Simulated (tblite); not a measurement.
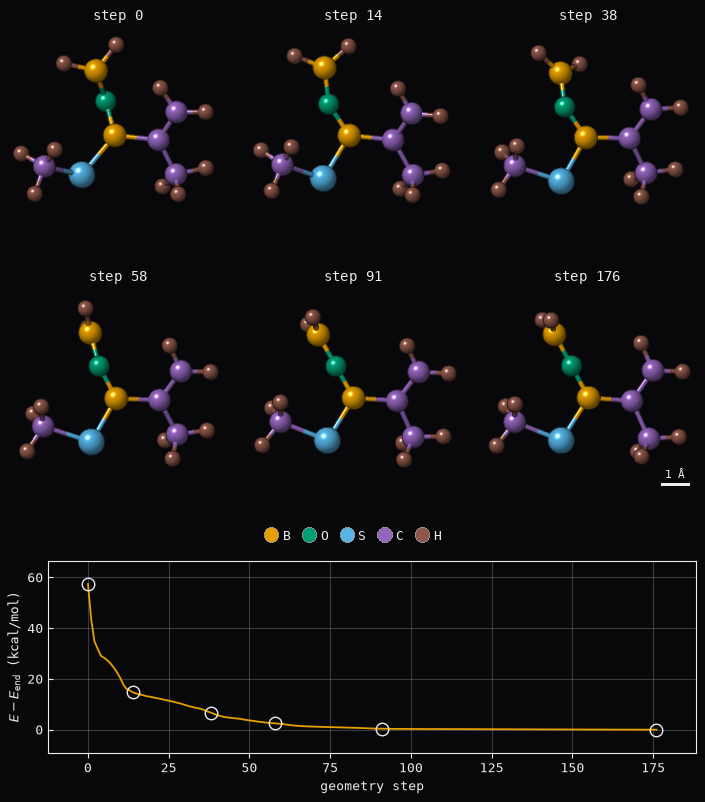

Frames of a relaxation of C$_{4}$H$_{10}$B$_{2}$OS, marked on the history of the run. The picture is a ball-and-stick view, seen at a tilt.

Method: GFN2-xTB geometry optimisation, gas phase in tblite. 

**What happens along the run?**

Over 176 geometry steps the energy falls by 57.4 kcal/mol. An H atom moves most after the best rigid fit: 1.74 Å. Largest moves by element: H 1.74 Å, O 1.28 Å, C 0.69 Å, B 0.64 Å, S 0.58 Å. Some distances before and after: B–O 1.476 → 1.308 Å, B–O 1.461 → 1.299 Å, C–H 1.131 → 1.087 Å, C–C 1.467 → 1.502 Å. Among the angles between lasting bonds that change: B–O–B 111.5° → 179.6°, B–S–C 112.9° → 101.6°, O–B–C 111.6° → 122.3°. Groups turn about B–S by about 65°, B–C by about 40°, C–C by about 35°. Cost: 2.1 s on 1 thread of Arm Neoverse N1 (shared host). From step 0 to 14: the O atom moves most (0.94 Å), energy −42.7 kcal/mol. From step 14 to 38: an H atom moves most (0.96 Å), energy −7.94 kcal/mol. From step 38 to 58: an H atom moves most (0.82 Å), energy −4.20 kcal/mol. From step 58 to 91: an H atom moves most (0.57 Å), energy −2.14 kcal/mol. From step 91 to 176: an H atom moves most (0.59 Å), energy −0.37 kcal/mol.
